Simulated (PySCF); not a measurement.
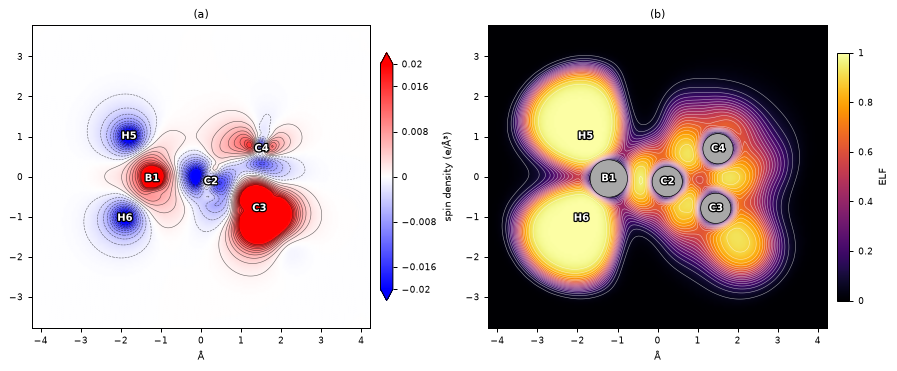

The picture shows: C3H5B (charge −1, doublet). (a) spin density; (b) electron localisation function on the plane of atoms C2, B1 and H5. Grey discs cover the atomic cores in the ELF map.

Geometry: GFN2-xTB.

The calculation used PySCF 2.14.0, density-fitted response routines, UKS B3LYP, pcH-1 on B C H, non-relativistic, mean-field spin-orbit, GIAO.

```json
{"atom": "B", "x (Å)": "1.6518", "y (Å)": "0.0752", "z (Å)": "-0.0300"}
{"atom": "C", "x (Å)": "0.1957", "y (Å)": "0.1982", "z (Å)": "-0.0148"}
{"atom": "C", "x (Å)": "-0.9938", "y (Å)": "0.9041", "z (Å)": "0.0311"}
{"atom": "C", "x (Å)": "-1.0961", "y (Å)": "-0.5675", "z (Å)": "-0.1722"}
{"atom": "H", "x (Å)": "2.2024", "y (Å)": "-0.9886", "z (Å)": "-0.1748"}
{"atom": "H", "x (Å)": "2.3697", "y (Å)": "1.0336", "z (Å)": "0.1156"}
{"atom": "H", "x (Å)": "-1.4879", "y (Å)": "1.5554", "z (Å)": "0.7393"}
{"atom": "H", "x (Å)": "-1.4119", "y (Å)": "-1.2552", "z (Å)": "0.6323"}
{"atom": "H", "x (Å)": "-1.4165", "y (Å)": "-0.9493", "z (Å)": "-1.1518"}
```

Q: Describe what can be read from this map.

A:
- Atoms in the plane: B, C and H.
- C–C (1.38 Å): the ELF peaks at about 0.85 between the atoms: a covalent bond.
- C–B (1.46 Å): the ELF peaks at about 0.95 between the atoms, as expected for localised, covalent bonding.
- C–C (1.49 Å): the ELF peaks at about 0.85 between the atoms (a covalent bond).
- B–H (1.21 Å): the ELF climbs to about 1 towards the hydrogen, as it does in any bond to H; a covalent bond by its length.
- The unpaired spin (1 electron) lies mostly on C3 (about 0.4), B1 (about 0.4) and C2 (about 0.1), in electrons by Hirshfeld's partition.

Timing: the PySCF run behind this (9 atoms in its input) took 11 s (wall time) on one thread of Arm Neoverse V1, with a peak memory of 0.52 GiB. The host was shared with other jobs, which can slow a run.
